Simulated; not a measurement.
# Geometry relaxation of WHClF₅

System: WHClF₅, multiplicity 2.
Method: UKS PBE/def2-SVP.

The input holds or restrains some coordinates. It belongs to a series of runs on one base structure; here: pulled along the bonds that form and break, towards end B. Figures and captions count atoms from 1; the log counts them from 0 in places.

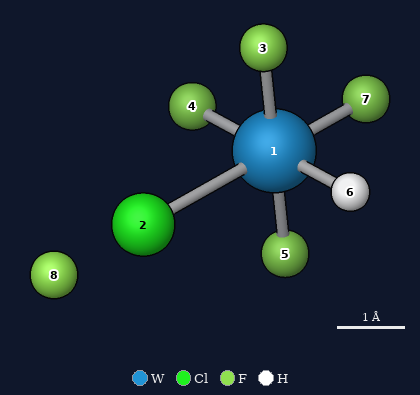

The starting structure (ball-and-stick view, seen at a tilt; atoms are numbered from 1 in the order of the input). Sticks mark near contacts. Bond lengths as drawn: Cl–W 2.64 Å, F–W 1.85 Å and H–W 1.72 Å.

The input
```yaml
crystal:
  periodic: [false, false, false]
  atoms:
    - { symbol: W, position_ang: [0.0, 0.0, 0.0] }
    - { symbol: Cl, position_ang: [0.0, 0.0, 2.64] }
    - { symbol: F, position_ang: [1.85, 0.0, 0.0] }
    - { symbol: F, position_ang: [0.0, 1.85, 0.0] }
    - { symbol: F, position_ang: [-1.85, 0.0, 0.0] }
    - { symbol: H, position_ang: [0.0, -1.72, 0.0] }
    - { symbol: F, position_ang: [0.0, 0.0, -1.85] }
    - { symbol: F, position_ang: [0.0, 0.0, 4.44] }
magnetization:
  spin_polarized: true
  initial_magnetization: 1
basis:
  gaussian: { orbitals: def2-SVP }
hamiltonian:
  xc: pbe
relax:
  f_tol: 0.15
  max_steps: 25
  restrain:
    - { distance: [1, 7], at: 1.5, k: 30.0 }
    - { distance: [0, 1], at: 3.59, k: 30.0 }
```

Hardware: 4 threads of AMD EPYC (Zen 3), 24 GiB of memory available, shared host.

Launched with:
```bash
dft run input.yaml --threads 4 --pin off --max-ram 5120MiB --backend cpu --events-out ev --progress --plain --runs-dir out
```

Log
```
The last accepted step is kept in [file] (removed where the run ends without a failure and the disk answers)
Engine: dft, x86_64-unknown-linux-gnu
Functional definition: PBE
  parameter kappa = 0.804
  parameter beta = 0.06672455060314922
  exchange = pbe_x(kappa = kappa, mu = beta*pi^2/3)
  correlation = pbe_c(beta = beta)
1300 factors; their error is unknown
mean field evaluation 1: about -27906.2120 eV, gradient 5.7e1 eV
mean field evaluation 2: about -27444.5710 eV, gradient 2.4e2 eV
mean field evaluation 4: about -27903.8722 eV, gradient 5.2e1 eV
mean field evaluation 8: about -27918.8807 eV, gradient 1.1e-1 eV
mean field evaluation 16: about -27913.9849 eV, gradient 2.3e1 eV
mean field evaluation 32: about -27916.8071 eV, gradient 5.0e-1 eV
mean field evaluation 64: about -27917.2750 eV, gradient 2.3e0 eV
mean field evaluation 96: about -27918.6964 eV, gradient 2.7e0 eV
mean field evaluation 128: about -27918.2899 eV, gradient 2.2e0 eV
mean field -27918.88076600 eV, -1025.9999440535 hartree, gradient 1.0e-5 eV, S^2 0.753456; 6 other end points of the search recorded, 0 dependent functions left out
the calculation of the forces begins
reference -27918.88083469 eV, -1025.9999465777 hartree; 39, 38 occupied and 86, 87 virtual orbitals, 1300 factors
relax step   1: F+E_penalty+E_count = -27918.88076600 eV  Δ(F+E_penalty+E_count) = +0.000e0 eV  max|allowed force component| = 4.187e0 eV/Å  E_restraint = 14.88750000 eV  max|allowed force component, restraints' pulls added| = 3.331e1 eV/Å  Δτ_max = 0.0000 Å  (556 SCF iters, accepted)
  distance Cl 1 - F 7 = 1.8000 Å
  distance W 0 - Cl 1 = 2.6400 Å
these checks for a lower state are left out or cut short: starts, cluster_reference, orbital_swaps, neighbouring_geometries, increment
1300 factors; their error is unknown
mean field -27918.36891742 eV, -1025.9811339651 hartree, gradient 2.2e-5 eV, S^2 0.753410; 0 other end points of the search recorded, 0 dependent functions left out
[... from here on the field's lines of each further geometry are left out, up to the last ...]
relax step   2: F+E_penalty+E_count = -27918.36891742 eV  Δ(F+E_penalty+E_count) = +5.118e-1 eV  max|allowed force component| = 4.224e0 eV/Å  E_restraint = 5.52870894 eV  max|allowed force component, restraints' pulls added| = 2.043e1 eV/Å  Δτ_max = 0.1946 Å  (59 SCF iters, accepted)
WARN: the results are in doubt because the forces break the atoms' symmetry
relax step   3: F+E_penalty+E_count = -27918.00926594 eV  Δ(F+E_penalty+E_count) = +3.597e-1 eV  max|allowed force component| = 6.213e0 eV/Å  E_restraint = 0.84272989 eV  max|allowed force component, restraints' pulls added| = 5.742e0 eV/Å  Δτ_max = 0.1948 Å  (144 SCF iters, accepted)
relax step   4: F+E_penalty+E_count = -27918.44545174 eV  Δ(F+E_penalty+E_count) = -4.362e-1 eV  max|allowed force component| = 4.906e0 eV/Å  E_restraint = 0.27998267 eV  max|allowed force component, restraints' pulls added| = 3.719e0 eV/Å  Δτ_max = 0.0975 Å  (62 SCF iters, accepted)
relax step   5: F+E_penalty+E_count = -27918.98380202 eV  Δ(F+E_penalty+E_count) = -5.384e-1 eV  max|allowed force component| = 3.095e0 eV/Å  E_restraint = 0.09527289 eV  max|allowed force component, restraints' pulls added| = 7.516e-1 eV/Å  Δτ_max = 0.1460 Å  (52 SCF iters, accepted)
relax step   6: F+E_penalty+E_count = -27919.30801526 eV  Δ(F+E_penalty+E_count) = -3.242e-1 eV  max|allowed force component| = 2.114e0 eV/Å  E_restraint = 0.18130576 eV  max|allowed force component, restraints' pulls added| = 1.513e0 eV/Å  Δτ_max = 0.1996 Å  (46 SCF iters, accepted)
relax step   7: F+E_penalty+E_count = -27919.45633047 eV  Δ(F+E_penalty+E_count) = -1.483e-1 eV  max|allowed force component| = 1.362e0 eV/Å  E_restraint = 0.23810658 eV  max|allowed force component, restraints' pulls added| = 2.134e0 eV/Å  Δτ_max = 0.1940 Å  (44 SCF iters, accepted)
relax step   8: F+E_penalty+E_count = -27919.55698496 eV  Δ(F+E_penalty+E_count) = -1.007e-1 eV  max|allowed force component| = 1.040e0 eV/Å  E_restraint = 0.26503803 eV  max|allowed force component, restraints' pulls added| = 2.466e0 eV/Å  Δτ_max = 0.1951 Å  (42 SCF iters, accepted)
relax step   9: F+E_penalty+E_count = -27919.54489465 eV  Δ(F+E_penalty+E_count) = +1.209e-2 eV  max|allowed force component| = 1.574e0 eV/Å  E_restraint = 0.16781743 eV  max|allowed force component, restraints' pulls added| = 9.383e-1 eV/Å  Δτ_max = 0.1942 Å  (44 SCF iters, accepted)
relax step  10: F+E_penalty+E_count = -27919.56345527 eV  Δ(F+E_penalty+E_count) = -1.856e-2 eV  max|allowed force component| = 1.730e0 eV/Å  E_restraint = 0.13990648 eV  max|allowed force component, restraints' pulls added| = 5.717e-1 eV/Å  Δτ_max = 0.0861 Å  (43 SCF iters, accepted)
relax step  11: F+E_penalty+E_count = -27919.59098234 eV  Δ(F+E_penalty+E_count) = -2.753e-2 eV  max|allowed force component| = 1.990e0 eV/Å  E_restraint = 0.11294181 eV  max|allowed force component, restraints' pulls added| = 8.184e-1 eV/Å  Δτ_max = 0.1908 Å  (47 SCF iters, accepted)
relax step  12: F+E_penalty+E_count = -27919.63527053 eV  Δ(F+E_penalty+E_count) = -4.429e-2 eV  max|allowed force component| = 1.990e0 eV/Å  E_restraint = 0.11594316 eV  max|allowed force component, restraints' pulls added| = 4.966e-1 eV/Å  Δτ_max = 0.0718 Å  (45 SCF iters, accepted)
relax step  13: F+E_penalty+E_count = -27919.69409427 eV  Δ(F+E_penalty+E_count) = -5.882e-2 eV  max|allowed force component| = 2.052e0 eV/Å  E_restraint = 0.12134226 eV  max|allowed force component, restraints' pulls added| = 3.833e-1 eV/Å  Δτ_max = 0.2000 Å  (51 SCF iters, accepted)
relax step  14: F+E_penalty+E_count = -27919.69315188 eV  Δ(F+E_penalty+E_count) = +9.424e-4 eV  max|allowed force component| = 2.131e0 eV/Å  E_restraint = 0.11579818 eV  max|allowed force component, restraints' pulls added| = 3.096e-1 eV/Å  Δτ_max = 0.0896 Å  (46 SCF iters, accepted)
the calculation of the forces begins
reference -27919.70258200 eV, -1026.0301452345 hartree; 39, 38 occupied and 86, 87 virtual orbitals, 1300 factors
relax step  15: F+E_penalty+E_count = -27919.70251598 eV  Δ(F+E_penalty+E_count) = -9.364e-3 eV  max|allowed force component| = 2.102e0 eV/Å  E_restraint = 0.11667295 eV  max|allowed force component, restraints' pulls added| = 1.025e-1 eV/Å  Δτ_max = 0.0659 Å  (44 SCF iters, accepted)
  distance Cl 1 - F 7 = 1.5882 Å
  distance W 0 - Cl 1 = 3.5897 Å
1300 factors; their error is unknown
mean field evaluation 320: about -27919.7803 eV, gradient 1.5e0 eV
mean field evaluation 352: about -27918.9212 eV, gradient 5.3e-1 eV
```

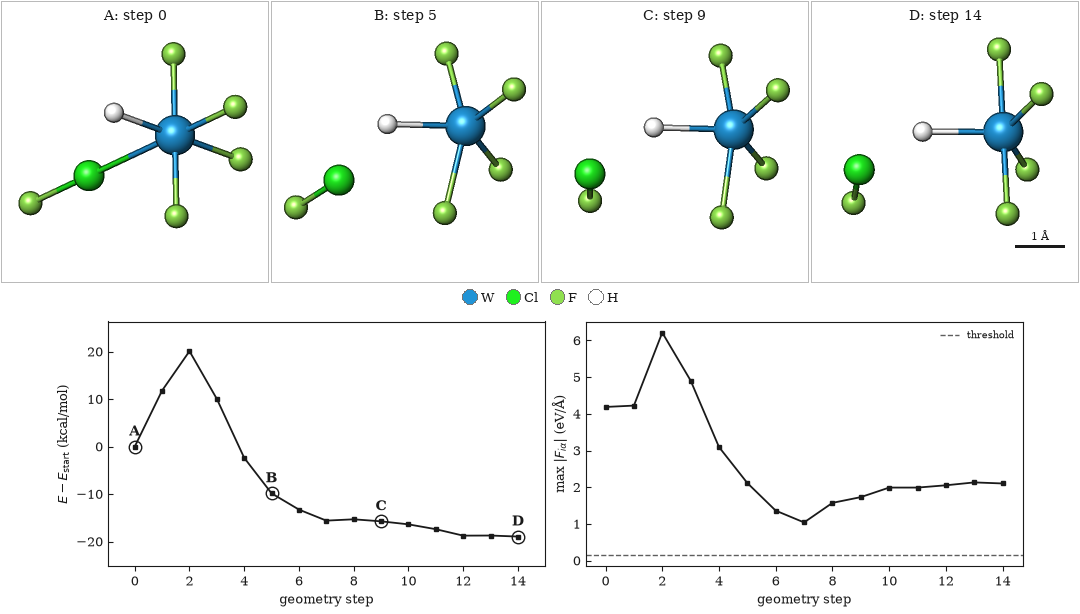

Frames of the restrained relaxation (ball-and-stick view, seen at a tilt) above the curves, on which the letters mark them (the first geometry is step 0 here and step 1 in the log).

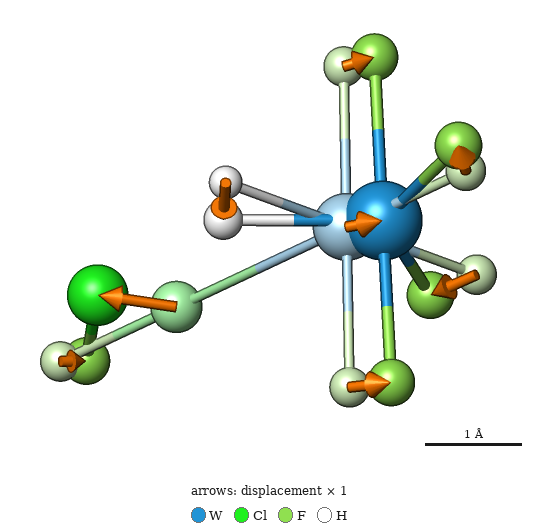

Start (faint) and end (solid) with the displacements as orange arrows, at true length (ball-and-stick view, seen at a tilt). The two geometries are laid on each other by the best rigid fit. The energy falls by 19.0 kcal/mol in 14 geometry steps. The largest force component goes from 4.2 to 2.1 eV/Å. The atom that moves furthest after the best rigid fit is Cl2 (0.84 Å). Largest moves by element: Cl 0.84 Å, H 0.74 Å, F 0.60 Å, W 0.42 Å. Distances before and after: W1–Cl2 2.640 → 3.590 Å, Cl2–F8 1.800 → 1.588 Å, W1–F3 1.850 → 1.912 Å, W1–H6 1.720 → 1.692 Å. Bonds break: W1–Cl2 (2.64 → 3.59 Å). Among the angles that change: F4–W1–H6 180.0° → 113.9°, F4–W1–F7 90.0° → 138.6°, H6–W1–F7 90.0° → 107.5°. (Atoms are counted from 1 in the order of the input.)

```
mean field -27919.70251598 eV, -1026.0301428083 hartree, gradient 1.8e-5 eV, S^2 0.753117; 6 other end points of the search recorded, 0 dependent functions left out
the calculation of the forces begins
reference -27919.70258200 eV, -1026.0301452345 hartree; 39, 38 occupied and 86, 87 virtual orbitals, 1300 factors
Total energy: -27919.70258200 eV, -1026.0301452345 hartree
Atom 0 at    -0.013606     0.155312    -0.390062 Å, force     0.005043    -0.020473    -0.067441 eV/Å
Atom 1 at     0.075571    -0.699873     3.095180 Å, force     0.047515    -1.604842    -2.102031 eV/Å
Atom 2 at     1.896707     0.143642    -0.307698 Å, force    -0.102525    -0.019256     0.007769 eV/Å
Atom 3 at    -0.065172     1.720658     0.575591 Å, force    -0.009900     0.067579     0.042525 eV/Å
Atom 4 at    -1.922491     0.146509    -0.499719 Å, force     0.102085    -0.005222     0.020493 eV/Å
Atom 5 at    -0.097997    -1.240476     0.562594 Å, force     0.008786    -0.037835     0.030743 eV/Å
Atom 6 at     0.081488    -0.378868    -2.148154 Å, force    -0.000265     0.000821    -0.016547 eV/Å
Atom 7 at     0.045500     0.283097     4.342267 Å, force    -0.050741     1.619228     2.084490 eV/Å
Dipole moment:     0.005836    -0.135345    -0.008093 e Å
```

Trajectory as extended XYZ (Å, eV, eV/Å), 13 of the 15 frames kept, from step=1 to step=15
```
8
Properties=species:S:1:pos:R:3:forces:R:3 step=1 energy=-27918.88077
W     0.0000    0.0000    0.0000    0.0000  -0.0206   1.2102
Cl    0.0000    0.0000    2.6400    0.0000  -0.4469  -4.1873
F     1.8500    0.0000    0.0000   -0.0016  -0.2846   0.1583
F     0.0000    1.8500    0.0000    0.0000   2.1113   0.3115
F    -1.8500    0.0000    0.0000    0.0016  -0.2846   0.1583
H     0.0000   -1.7200    0.0000    0.0000  -0.6085   0.1361
F     0.0000    0.0000   -1.8500    0.0000  -0.5710  -0.1494
F     0.0000    0.0000    4.4400    0.0000   0.1049   2.3623
8
Properties=species:S:1:pos:R:3:forces:R:3 step=2 energy=-27918.36892
W     0.0000    0.0058   -0.1710    0.0000   0.5303   2.9288
Cl    0.0000   -0.0076    2.8344    0.0000  -0.6715  -2.0265
F     1.8498   -0.0042   -0.0063   -0.3006  -0.1626   0.2619
F     0.0000    1.8743   -0.0006    0.0000   1.5241   0.8176
F    -1.8498   -0.0042   -0.0063    0.3006  -0.1626   0.2619
H     0.0000   -1.7284   -0.0015    0.0000  -0.1883   0.1229
F     0.0000   -0.0073   -1.9170    0.0000  -1.1361  -4.2240
F     0.0000    0.0018    4.4984    0.0000   0.2665   1.8574
8
Properties=species:S:1:pos:R:3:forces:R:3 step=3 energy=-27918.00927
W     0.0000    0.0280   -0.3254    0.1117  -0.0082   4.4258
Cl    0.0000   -0.0330    3.0276    0.0320  -0.4050  -6.1015
F     1.8384   -0.0054    0.0016   -0.1889  -0.1140  -0.0816
F     0.0000    1.9025    0.0283   -0.4755   0.6631   0.5521
F    -1.8384   -0.0054    0.0016    0.4422   0.0285   0.4684
H     0.0000   -1.7220    0.0017   -0.3860   0.3484  -0.0126
F     0.0000   -0.0467   -2.0479    0.4807  -0.7978  -5.4635
F     0.0000    0.0119    4.5426   -0.0162   0.2850   6.2129
8
Properties=species:S:1:pos:R:3:forces:R:3 step=5 energy=-27918.98380
W     0.0220    0.0505   -0.4577   -0.1360   0.5345  -0.2515
Cl    0.0039   -0.0806    3.1188    0.0112  -0.3581  -3.0335
F     1.8380   -0.0087   -0.0250    0.1649   0.0314  -0.0107
F    -0.0777    1.8960    0.1002   -0.2959  -0.7516   0.3793
F    -1.7809    0.0098    0.0518    0.1908   0.1450   0.3167
H    -0.0686   -1.6426    0.0120   -0.2535   0.5190   0.1905
F     0.0651   -0.1297   -2.2636    0.3246  -0.4063  -0.6862
F    -0.0017    0.0352    4.6934   -0.0061   0.2861   3.0953
8
Properties=species:S:1:pos:R:3:forces:R:3 step=6 energy=-27919.30801
W     0.0371    0.0725   -0.5506   -0.6269   0.7830   0.3859
Cl   -0.0020   -0.1680    3.0688   -0.0439  -0.4461  -2.0393
F     1.8489    0.0255   -0.0657    0.0749   0.0916  -0.0371
F    -0.1495    1.8150    0.2678    0.3930  -1.1088  -0.4059
F    -1.7341    0.0435    0.0944   -0.1229   0.0008  -0.1837
H    -0.1530   -1.5078    0.1301    0.2459   0.3922  -0.0849
F     0.1469   -0.2287   -2.3680    0.0444  -0.0821   0.2515
F     0.0058    0.0781    4.6531    0.0355   0.3692   2.1135
8
Properties=species:S:1:pos:R:3:forces:R:3 step=7 energy=-27919.45633
W     0.0082    0.0889   -0.5334   -0.0963   0.9197  -0.1278
Cl   -0.0359   -0.3585    3.0553   -0.0889  -0.6528  -1.3618
F     1.8267    0.0643   -0.0673    0.1864   0.1030  -0.0724
F    -0.1163    1.8100    0.2888    0.1397  -0.7550  -0.2360
F    -1.7789    0.0771    0.0633   -0.1864   0.0236  -0.1441
H    -0.1110   -1.4381    0.1714   -0.0049  -0.1746   0.2751
F     0.1652   -0.2827   -2.3365   -0.0363  -0.0084   0.3120
F     0.0420    0.1691    4.5883    0.0866   0.5445   1.3551
8
Properties=species:S:1:pos:R:3:forces:R:3 step=8 energy=-27919.55698
W     0.0093    0.1014   -0.4982   -0.0947   0.4402   0.1056
Cl   -0.0578   -0.5521    3.0451   -0.0842  -0.6876  -1.0404
F     1.8410    0.1124   -0.0768    0.2500   0.0776  -0.0436
F    -0.1026    1.8173    0.3033    0.0910  -0.5415  -0.1117
F    -1.7978    0.1003    0.0365   -0.2882   0.0686  -0.1267
H    -0.1249   -1.4228    0.2572    0.0655   0.0713   0.1363
F     0.1684   -0.2931   -2.2889   -0.0313  -0.0453   0.1281
F     0.0644    0.2667    4.4518    0.0918   0.6168   0.9524
8
Properties=species:S:1:pos:R:3:forces:R:3 step=9 energy=-27919.54489
W     0.0067    0.1032   -0.4659   -0.1060   0.4883   0.1248
Cl   -0.0676   -0.6800    3.0422   -0.1611  -1.2654  -1.5737
F     1.8401    0.1206   -0.0496    0.3135   0.0839  -0.0063
F    -0.1009    1.8219    0.3330    0.1339  -0.5642  -0.1020
F    -1.8077    0.1214    0.0440   -0.3404   0.0078  -0.1148
H    -0.1084   -1.4102    0.3077    0.0311   0.0369   0.1176
F     0.1646   -0.2886   -2.2543   -0.0439  -0.0434   0.0636
F     0.0732    0.3417    4.2728    0.1728   1.2561   1.4908
8
Properties=species:S:1:pos:R:3:forces:R:3 step=10 energy=-27919.56345
W    -0.0002    0.1000   -0.4585   -0.0865   0.5045   0.3403
Cl   -0.0470   -0.7304    3.0355   -0.1558  -1.5295  -1.7301
F     1.8416    0.1430   -0.0568    0.2831   0.0381  -0.0232
F    -0.0838    1.7973    0.3752    0.1157  -0.5717  -0.1693
F    -1.8356    0.1429   -0.0075   -0.2844  -0.0294  -0.1638
H    -0.1008   -1.3783    0.3873    0.0444   0.0803  -0.0127
F     0.1576   -0.3009   -2.2445   -0.0803  -0.0447   0.0784
F     0.0681    0.3566    4.1993    0.1638   1.5524   1.6802
8
Properties=species:S:1:pos:R:3:forces:R:3 step=11 energy=-27919.59098
W    -0.0131    0.0931   -0.4551   -0.1312   0.5722   0.9527
Cl   -0.0386   -0.7491    3.0299   -0.2158  -1.7806  -1.9602
F     1.8558    0.1993   -0.1063   -0.0264  -0.1527  -0.1587
F    -0.0448    1.7244    0.4646   -0.0646  -0.3970  -0.2639
F    -1.9089    0.1782   -0.1800    0.3243  -0.1261  -0.2692
H    -0.0713   -1.3110    0.5298    0.0202   0.1543  -0.3255
F     0.1305   -0.3408   -2.2330   -0.1215  -0.0926   0.0345
F     0.0903    0.3360    4.1803    0.2151   1.8224   1.9902
8
Properties=species:S:1:pos:R:3:forces:R:3 step=13 energy=-27919.69409
W     0.0068    0.1348   -0.4093   -0.2772   0.3994   0.2524
Cl    0.0488   -0.6685    3.0919    0.0117  -1.5786  -2.0523
F     1.9093    0.1884   -0.2954    0.0288  -0.0658  -0.0351
F    -0.0660    1.6892    0.5997    0.0848  -0.2232  -0.1908
F    -1.9025    0.1787   -0.4483    0.0347  -0.0729  -0.0112
H    -0.1003   -1.2868    0.5001    0.0350  -0.0294   0.0978
F     0.0614   -0.4021   -2.1641    0.0939   0.0184  -0.0801
F     0.0425    0.2963    4.3556   -0.0118   1.5520   2.0192
8
Properties=species:S:1:pos:R:3:forces:R:3 step=14 energy=-27919.69315
W    -0.0215    0.1503   -0.4032    0.2813  -0.2127  -0.0179
Cl    0.0887   -0.6697    3.0906    0.0744  -1.6159  -2.1310
F     1.8886    0.1065   -0.2740   -0.1407   0.0324  -0.0610
F    -0.0579    1.7012    0.5697   -0.0682   0.3096   0.1902
F    -1.9278    0.1122   -0.4639   -0.0228   0.0725  -0.0738
H    -0.1108   -1.2469    0.5373    0.0090  -0.1312   0.0740
F     0.0985   -0.3213   -2.1753   -0.0531  -0.0645  -0.0864
F     0.0421    0.2978    4.3488   -0.0799   1.6098   2.1060
8
Properties=species:S:1:pos:R:3:forces:R:3 step=15 energy=-27919.70252
W    -0.0136    0.1553   -0.3901    0.0050  -0.0205  -0.0674
Cl    0.0756   -0.6999    3.0952    0.0475  -1.6048  -2.1020
F     1.8967    0.1436   -0.3077   -0.1025  -0.0193   0.0078
F    -0.0652    1.7207    0.5756   -0.0099   0.0676   0.0425
F    -1.9225    0.1465   -0.4997    0.1021  -0.0052   0.0205
H    -0.0980   -1.2405    0.5626    0.0088  -0.0378   0.0307
F     0.0815   -0.3789   -2.1482   -0.0003   0.0008  -0.0165
F     0.0455    0.2831    4.3423   -0.0507   1.6192   2.0845
```

Key numbers

```json
{"quantity": "outcome", "value": "converged under the restraints of the input"}
{"quantity": "total energy", "value": "−27919.7026 eV"}
{"quantity": "mean-field energy", "value": "−27919.7026 eV"}
{"quantity": "⟨S²⟩", "value": "0.753"}
{"quantity": "largest force (length of the vector) at the end, held atoms and coordinates included", "value": "2.645 eV/Å"}
{"quantity": "wall time", "value": "57 s (CPU time 3.6 min)"}
{"quantity": "peak memory", "value": "0.38 GiB"}
```
